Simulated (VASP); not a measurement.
Single-point calculation, with input and output: NaF

- system: NaF (2 atoms in the cell)
- method: DFT, plane waves, PAW, settings varied from a PBE run (VASP 6.6.1)

The structure was built on a prototype by a generator. The geometry comes from this level: r2SCAN (a point of a series of strains).

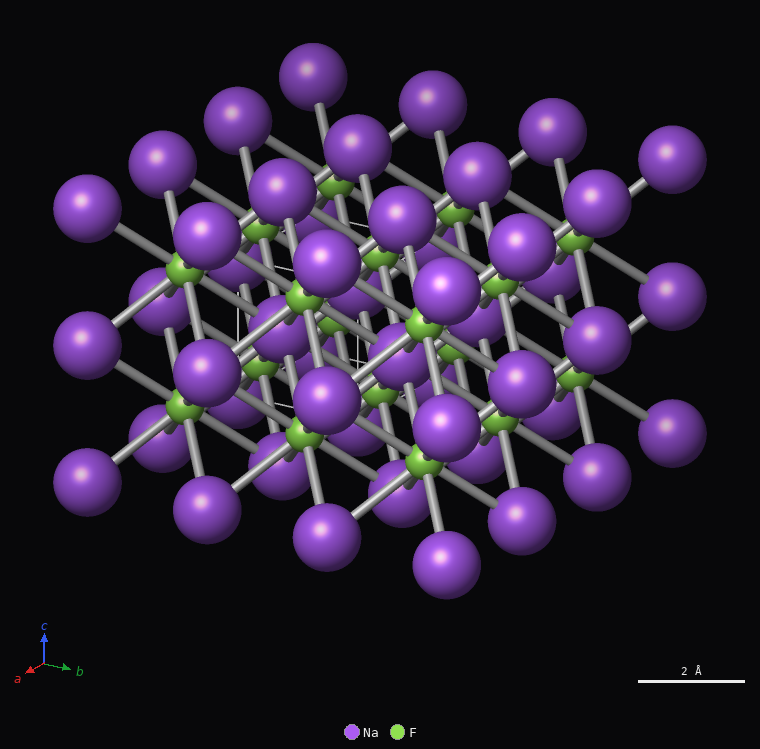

The structure (ball-and-stick view of the cell of the calculation, repeated 3 × 3 × 2, seen at an oblique angle).

INCAR
```
ENCUT = 520.000000
SIGMA = 0.020000
EDIFF = 1.00e-07
PREC = Accurate
IBRION = -1
ISIF = 2
ISMEAR = -1
NSW = 0
LASPH = .TRUE.
LCHARG = .FALSE.
LWAVE = .FALSE.
LREAL = .FALSE.
GGA = RP
NBANDS = 8
ISPIN = 2
MAGMOM = 0.5 -0.5
NELM = 80
```

KPOINTS
```
KPOINTS created by Atomic Simulation Environment
0
Gamma
10 10 10
0 0 0
```

POSCAR
```
Na F
 1.0000000000000000
     2.6853773406000001    0.0000000000000000    0.0000000000000000
     0.0000000000000000    2.6853773406000001    0.0000000000000000
     0.0000000000000000    0.0000000000000000    2.7934852185999999
 Na  F
   1   1
Cartesian
  0.0000000000000000  0.0000000000000000  0.0000000000000000
  1.3426886703000001  1.3426886703000001  1.3967426092999997
```

Command:
```bash
mpirun -np 1 vasp_std
```

OSZICAR
```
N       E                     dE             d eps       ncg     rms          rms(c)
DAV:   1     0.925760107009E+02    0.92576E+02   -0.90763E+03  4080   0.229E+03
DAV:   2    -0.558527909990E+01   -0.98161E+02   -0.94893E+02  5240   0.330E+02
DAV:   3    -0.833692589848E+01   -0.27516E+01   -0.27516E+01  4168   0.759E+01
DAV:   4    -0.836343901209E+01   -0.26513E-01   -0.26513E-01  5672   0.786E+00
DAV:   5    -0.836360598200E+01   -0.16697E-03   -0.16697E-03  4584   0.442E-01    0.737E+00
DAV:   6    -0.763171882675E+01    0.73189E+00   -0.48184E+00  4368   0.272E+01    0.240E+00
DAV:   7    -0.762638147171E+01    0.53374E-02   -0.66491E-02  4088   0.666E+00    0.127E+00
DAV:   8    -0.762003344599E+01    0.63480E-02   -0.21579E-02  4176   0.472E+00    0.752E-01
DAV:   9    -0.762319727326E+01   -0.31638E-02   -0.10905E-02  4056   0.347E+00    0.150E-01
DAV:  10    -0.762393428769E+01   -0.73701E-03   -0.16799E-03  4472   0.648E-01    0.542E-02
DAV:  11    -0.762409690886E+01   -0.16262E-03   -0.25147E-04  4136   0.266E-01    0.212E-02
DAV:  12    -0.762412872400E+01   -0.31815E-04   -0.29724E-05  4176   0.952E-02    0.362E-03
DAV:  13    -0.762412905370E+01   -0.32970E-06   -0.90661E-07  4504   0.204E-02    0.122E-03
DAV:  14    -0.762412925296E+01   -0.19926E-06   -0.24692E-07  4584   0.878E-03    0.650E-04
DAV:  15    -0.762412929179E+01   -0.38824E-07   -0.17822E-07  4168   0.676E-03
   1 F= -.76241293E+01 E0= -.76241293E+01  d E =-.190959E-11  mag=    -0.0000
```

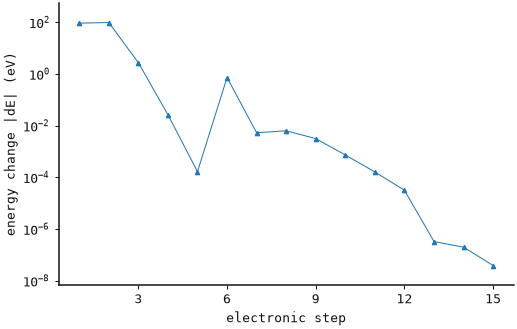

Convergence of the self-consistent field: energy change |dE| against the electronic step. It takes 15 electronic steps. The density is held fixed in the first few steps, and dE rises again when its update begins.

Parts of OUTCAR
```
k-points           NKPTS =    126   k-points in BZ     NKDIM =    126   number of bands    NBANDS=      8

   NELECT =      14.0000    total number of electrons

   dimension x,y,z NGX =    20 NGY =   20 NGZ =   24
   dimension x,y,z NGXF=    40 NGYF=   40 NGZF=   48

  energy-cutoff  :      520.00
  volume of cell :       20.14
      direct lattice vectors                 reciprocal lattice vectors
     2.685377341  0.000000000  0.000000000     0.372387145  0.000000000  0.000000000
     0.000000000  2.685377341  0.000000000     0.000000000  0.372387145  0.000000000
     0.000000000  0.000000000  2.793485219     0.000000000  0.000000000  0.357975762

 k-points in reciprocal lattice and weights: KPOINTS created by Atomic Simulation Env
   0.00000000  0.00000000  0.00000000       0.001
   0.10000000  0.00000000  0.00000000       0.004
   0.20000000  0.00000000  0.00000000       0.004
   0.30000000  0.00000000  0.00000000       0.004
   0.40000000  0.00000000  0.00000000       0.004
   0.50000000  0.00000000  0.00000000       0.002
   0.10000000  0.10000000  0.00000000       0.004
   0.20000000  0.10000000  0.00000000       0.008
   0.30000000  0.10000000  0.00000000       0.008
   0.40000000  0.10000000  0.00000000       0.008
   0.50000000  0.10000000  0.00000000       0.004
   0.20000000  0.20000000  0.00000000       0.004
   0.30000000  0.20000000  0.00000000       0.008
   0.40000000  0.20000000  0.00000000       0.008
   0.50000000  0.20000000  0.00000000       0.004
   0.30000000  0.30000000  0.00000000       0.004
   0.40000000  0.30000000  0.00000000       0.008
   0.50000000  0.30000000  0.00000000       0.004
   0.40000000  0.40000000  0.00000000       0.004
   0.50000000  0.40000000  0.00000000       0.004
   0.50000000  0.50000000  0.00000000       0.001
   0.00000000  0.00000000  0.10000000       0.002
   0.10000000  0.00000000  0.10000000       0.008
   0.20000000  0.00000000  0.10000000       0.008
   0.30000000  0.00000000  0.10000000       0.008
   0.40000000  0.00000000  0.10000000       0.008
   0.50000000  0.00000000  0.10000000       0.004
   0.10000000  0.10000000  0.10000000       0.008
   0.20000000  0.10000000  0.10000000       0.016
   0.30000000  0.10000000  0.10000000       0.016
   0.40000000  0.10000000  0.10000000       0.016
   0.50000000  0.10000000  0.10000000       0.008
   0.20000000  0.20000000  0.10000000       0.008
   0.30000000  0.20000000  0.10000000       0.016
   0.40000000  0.20000000  0.10000000       0.016
   0.50000000  0.20000000  0.10000000       0.008
   0.30000000  0.30000000  0.10000000       0.008
   0.40000000  0.30000000  0.10000000       0.016
   0.50000000  0.30000000  0.10000000       0.008
   0.40000000  0.40000000  0.10000000       0.008
   0.50000000  0.40000000  0.10000000       0.008
   0.50000000  0.50000000  0.10000000       0.002
   0.00000000  0.00000000  0.20000000       0.002
   0.10000000  0.00000000  0.20000000       0.008
   0.20000000  0.00000000  0.20000000       0.008
   0.30000000  0.00000000  0.20000000       0.008
   0.40000000  0.00000000  0.20000000       0.008
   0.50000000  0.00000000  0.20000000       0.004
   0.10000000  0.10000000  0.20000000       0.008
   0.20000000  0.10000000  0.20000000       0.016
   0.30000000  0.10000000  0.20000000       0.016
   0.40000000  0.10000000  0.20000000       0.016
   0.50000000  0.10000000  0.20000000       0.008
   0.20000000  0.20000000  0.20000000       0.008
   0.30000000  0.20000000  0.20000000       0.016
   0.40000000  0.20000000  0.20000000       0.016
   0.50000000  0.20000000  0.20000000       0.008
   0.30000000  0.30000000  0.20000000       0.008
   0.40000000  0.30000000  0.20000000       0.016
   0.50000000  0.30000000  0.20000000       0.008
   0.40000000  0.40000000  0.20000000       0.008
   0.50000000  0.40000000  0.20000000       0.008
   0.50000000  0.50000000  0.20000000       0.002
   0.00000000  0.00000000  0.30000000       0.002
   0.10000000  0.00000000  0.30000000       0.008
   0.20000000  0.00000000  0.30000000       0.008
   0.30000000  0.00000000  0.30000000       0.008
   0.40000000  0.00000000  0.30000000       0.008
   0.50000000  0.00000000  0.30000000       0.004
   0.10000000  0.10000000  0.30000000       0.008
   0.20000000  0.10000000  0.30000000       0.016
   0.30000000  0.10000000  0.30000000       0.016
   0.40000000  0.10000000  0.30000000       0.016
   0.50000000  0.10000000  0.30000000       0.008
   0.20000000  0.20000000  0.30000000       0.008
   0.30000000  0.20000000  0.30000000       0.016
   0.40000000  0.20000000  0.30000000       0.016
   0.50000000  0.20000000  0.30000000       0.008
   0.30000000  0.30000000  0.30000000       0.008
   0.40000000  0.30000000  0.30000000       0.016
   0.50000000  0.30000000  0.30000000       0.008
   0.40000000  0.40000000  0.30000000       0.008
   0.50000000  0.40000000  0.30000000       0.008
   0.50000000  0.50000000  0.30000000       0.002
   0.00000000  0.00000000  0.40000000       0.002
   0.10000000  0.00000000  0.40000000       0.008
   0.20000000  0.00000000  0.40000000       0.008
   0.30000000  0.00000000  0.40000000       0.008
   0.40000000  0.00000000  0.40000000       0.008
   0.50000000  0.00000000  0.40000000       0.004
   0.10000000  0.10000000  0.40000000       0.008
   0.20000000  0.10000000  0.40000000       0.016
   0.30000000  0.10000000  0.40000000       0.016
   0.40000000  0.10000000  0.40000000       0.016
   0.50000000  0.10000000  0.40000000       0.008
   0.20000000  0.20000000  0.40000000       0.008
   0.30000000  0.20000000  0.40000000       0.016
   0.40000000  0.20000000  0.40000000       0.016
   0.50000000  0.20000000  0.40000000       0.008
   0.30000000  0.30000000  0.40000000       0.008
   0.40000000  0.30000000  0.40000000       0.016
   0.50000000  0.30000000  0.40000000       0.008
   0.40000000  0.40000000  0.40000000       0.008
   0.50000000  0.40000000  0.40000000       0.008
   0.50000000  0.50000000  0.40000000       0.002
   0.00000000  0.00000000  0.50000000       0.001
   0.10000000  0.00000000  0.50000000       0.004
   0.20000000  0.00000000  0.50000000       0.004
   0.30000000  0.00000000  0.50000000       0.004
   0.40000000  0.00000000  0.50000000       0.004
   0.50000000  0.00000000  0.50000000       0.002
   0.10000000  0.10000000  0.50000000       0.004
   0.20000000  0.10000000  0.50000000       0.008
   0.30000000  0.10000000  0.50000000       0.008
   0.40000000  0.10000000  0.50000000       0.008
   0.50000000  0.10000000  0.50000000       0.004
   0.20000000  0.20000000  0.50000000       0.004
   0.30000000  0.20000000  0.50000000       0.008
   0.40000000  0.20000000  0.50000000       0.008
   0.50000000  0.20000000  0.50000000       0.004
   0.30000000  0.30000000  0.50000000       0.004
   0.40000000  0.30000000  0.50000000       0.008
   0.50000000  0.30000000  0.50000000       0.004
   0.40000000  0.40000000  0.50000000       0.004
   0.50000000  0.40000000  0.50000000       0.004
   0.50000000  0.50000000  0.50000000       0.001

 E-fermi :   0.6211

 k-point     1 :       0.0000    0.0000    0.0000
  band No.  band energies     occupation
      1     -20.1336      1.00000
      2     -19.9006      1.00000
      3     -19.8823      1.00000
      4     -19.8823      1.00000
      5      -0.4585      1.00000
      6      -0.1565      1.00000
      7      -0.1565      1.00000
      8       7.0533      0.00000

 k-point     2 :       0.1000    0.0000    0.0000
  band No.  band energies     occupation
      1     -20.3067      1.00000
      2     -19.8963      1.00000
      3     -19.8784      1.00000
      4     -19.7019      1.00000
      5      -0.4707      1.00000
      6      -0.4444      1.00000
      7      -0.1426      1.00000
      8       7.4115      0.00000

 k-point     3 :       0.2000    0.0000    0.0000
  band No.  band energies     occupation
      1     -20.5427      1.00000
      2     -19.8850      1.00000
      3     -19.8683      1.00000
      4     -19.4444      1.00000
      5      -1.2042      1.00000
      6      -0.4073      1.00000
      7      -0.1060      1.00000
      8       8.3289      0.00000

 k-point     4 :       0.3000    0.0000    0.0000
  band No.  band energies     occupation
      1     -20.7434      1.00000
      2     -19.8710      1.00000
      3     -19.8557      1.00000
      4     -19.2121      1.00000
      5      -1.9926      1.00000
      6      -0.3608      1.00000
      7      -0.0602      1.00000
      8       9.5591      0.00000

 k-point     5 :       0.4000    0.0000    0.0000
  band No.  band energies     occupation
      1     -20.8780      1.00000
      2     -19.8596      1.00000
      3     -19.8455      1.00000
      4     -19.0473      1.00000
      5      -2.5676      1.00000
      6      -0.3227      1.00000
      7      -0.0227      1.00000
      8      10.9242      0.00000

 [... the levels of 120 k-points are left out ...]

 k-point   126 :       0.5000    0.5000    0.5000
  band No.  band energies     occupation
      1     -20.1432      1.00000
      2     -20.1432      1.00000
      3     -20.0533      1.00000
      4     -19.2005      1.00000
      5      -1.7717      1.00000
      6      -1.7717      1.00000
      7      -1.6717      1.00000
      8      15.4949      0.00000

  Total        2.2774310      2.2774310      1.3367238      0.0000000     -0.0000000     -0.0000000
  in kB      181.1335045    181.1335045    106.3151756      0.0000000     -0.0000000     -0.0000000
  external PRESSURE =     156.1940615 kB  Pullay stress =       0.0000000 kB

 POSITION                                       TOTAL-FORCE (eV/Angst)
 -----------------------------------------------------------------------------------
      0.00000      0.00000      0.00000         0.000000      0.000000      0.000000
      1.34269      1.34269      1.39674         0.000000      0.000000      0.000000
 -----------------------------------------------------------------------------------
    total drift:                                0.000000      0.000000      0.000000

  FREE ENERGIE OF THE ION-ELECTRON SYSTEM (eV)
  ---------------------------------------------------
  free  energy   TOTEN  =        -7.6241292918 eV

  energy  without entropy=       -7.6241292918  energy(sigma->0) =       -7.62412929
```

Results in brief

```csv
quantity,value
outcome,converged
space group (tolerance 0.01 Å),P4/mmm (123)
electrons treated,14
free energy,−7.6241 eV
Fermi energy,0.621 eV
pressure,15.62 GPa
largest force (length of the vector),under 0.001 eV/Å
hardware,"1 CPU thread, shared host"
wall time,22 s
peak memory,0.15 GiB
```

Settings chosen away from the usual ones: GGA = RP; METAGGA = null; NBANDS changed; ISPIN = 2; MAGMOM = 0.5 -0.5; NELM = 80. The cell is under a pressure of 15.6 GPa at this level, so it is not at its equilibrium volume.

Hardware: one MPI rank of Intel Xeon Platinum 8488C. The machine was shared with other jobs.
